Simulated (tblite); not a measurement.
# Run report: GaCl3, frequency calculation

- system: GaCl3, SMILES [Cl][Ga]([Cl])[Cl]
- method: GFN2-xTB harmonic vibrations, gas phase (tblite 0.8.0)

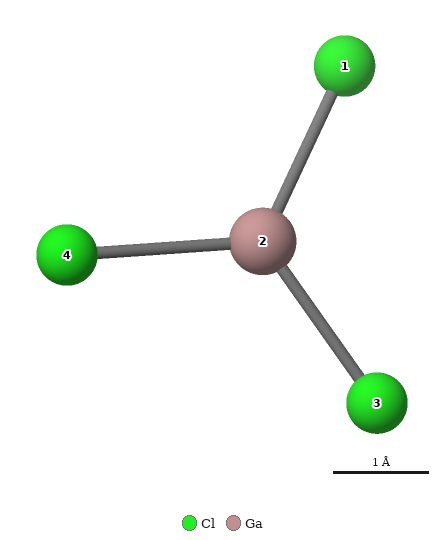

Fig. 1: The structure (ball-and-stick view, seen at a tilt; atoms are numbered from 1 in the order of the input). Sticks mark near contacts.

## Input file
```
{"job": {"kind": "ir", "xc": "GFN2-xTB", "basis": "xTB"}, "charge": 0, "multiplicity": 1}
Cl    -0.864384     1.900605    -0.008727
Ga     0.004538     0.001023    -0.011363
Cl     2.084593    -0.189633    -0.001522
Cl    -1.204278    -1.702449    -0.024096
```

The first line tells a small driver script what to run in tblite; the rest is the geometry in Å.

Run on 1 CPU thread, shared host.

Command:
```bash
OMP_NUM_THREADS=1 python <driver script> task.json out
```

## Output
```
mode    cm-1     km/mol
  1     104.9      8.89
  2     105.2      8.80
  3     125.2      2.63
  4     319.6      0.00
  5     399.4     45.19
  6     399.8     45.38
ZPE 8.698  H(298)-E 26.892  G(298)-E -71.265 kJ/mol  S 329.22 J/(mol K)
```

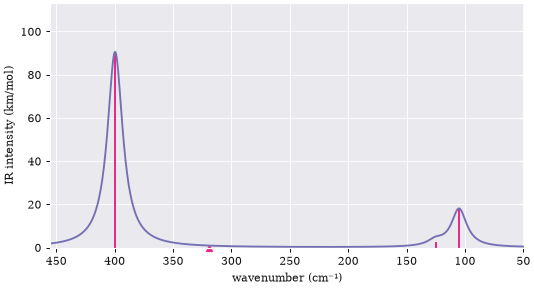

Fig. 2: Harmonic infrared spectrum, unscaled: sticks (degenerate modes added up, dark ones marked on the axis) with a Lorentzian envelope of 16 cm⁻¹ full width, scaled to the tallest stick. 6 modes from 105 to 400 cm⁻¹, none imaginary. The strongest line is at 400 cm⁻¹ (91 km/mol). All modes, in cm⁻¹ (km/mol): 105 (8.9), 105 (8.8), 125 (2.6), 320 (0.0), 399 (45), 400 (45).

## Results in brief

| quantity | value |
| --- | --- |
| outcome | converged |
| total energy | −409.2792 eV |
| zero-point energy | 2.0790 kcal/mol |
| peak memory | 0.19 GiB |

Time and hardware: the GFN2-xTB harmonic vibrations run behind this (4 atoms in its input) took 0.19 s (wall time) on one thread of AMD EPYC 7B13. The machine was shared with other jobs, which can slow a run.
